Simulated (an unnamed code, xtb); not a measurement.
## Loss of SiH4: C3H8Si → C3H4 + SiH4

Species: C3H8Si (prop-2-enylsilane) `C=CC[SiH3]`, singlet; C3H4 (allene) `C=C=C`, singlet; SiH4 (silane) `[SiH4]`, singlet. 

Shapes, held fixed at every level: PBE0-D4/def2-TZVP. Flexible molecules stand in one conformer, not always the lowest. Programs: unnamed code, xtb 6.7.1. Electronic energies: no zero-point or thermal term.

| level | kind | ΔE (kJ/mol) | less CCSD(T)/CBS estimate | core time (sum over the molecules) |
| --- | --- | --- | --- | --- |
| GFN2-xTB | semi-empirical | +125.1 | -44.9 | – |
| r2SCAN-D4/def2-TZVPP | meta-GGA | +163.9 | -6.1 | 16 s |
| B3LYP-D4/def2-TZVPP | global hybrid | +153.0 | -17.0 | 13 s |
| PBE0-D4/def2-TZVPP | global hybrid | +176.4 | +6.4 | 8.5 s |
| B2PLYP/def2-TZVPP | double hybrid | +152.2 | -17.8 | 15 s |
| CCSD(T)/def2-TZVPP | coupled cluster or CI | +166.0 | -4.0 | 4.5 min |
| CCSD/def2-TZVPP | coupled cluster or CI | +165.1 | -4.9 | – |
| CCSD(T)/CBS estimate | coupled cluster or CI | +170.0 | 0.0 | 13 min |

The highest level, CCSD(T)/CBS estimate, gives ΔE = +170.0 kJ/mol; the levels span +125.1 to +176.4. The column of differences is taken from that level and isn't an error. No measured value is set beside it here. The CBS estimate extrapolates MP2 from def2-TZVPP and def2-QZVPP and adds CCSD(T) − MP2 in the triple-zeta set, cores frozen. Core time is wall time times threads, on shared x86 and Arm servers, and rough.

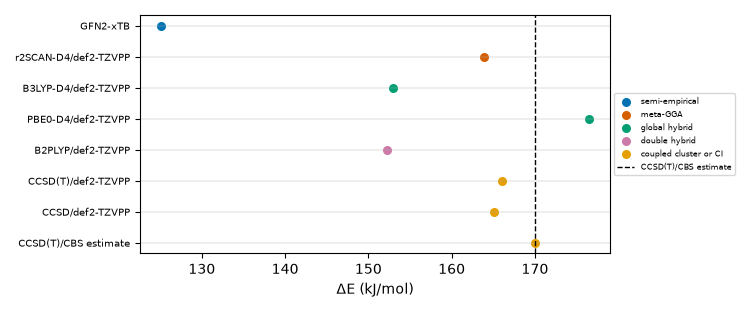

The values of the table, level by level.

Timing: 24 of the runs behind this took 1 to 4 threads of various AMD EPYC and Arm Neoverse processors (where recorded). Among them: PBE0-D4/def2-TZVP vibrational analysis in the unnamed code (2 runs, 5 to 7 atoms), 9 to 21 s each on 2 to 4 threads. The times give a sense of scale. Some hosts were shared, so the times are rough. The unnamed code was a development build.
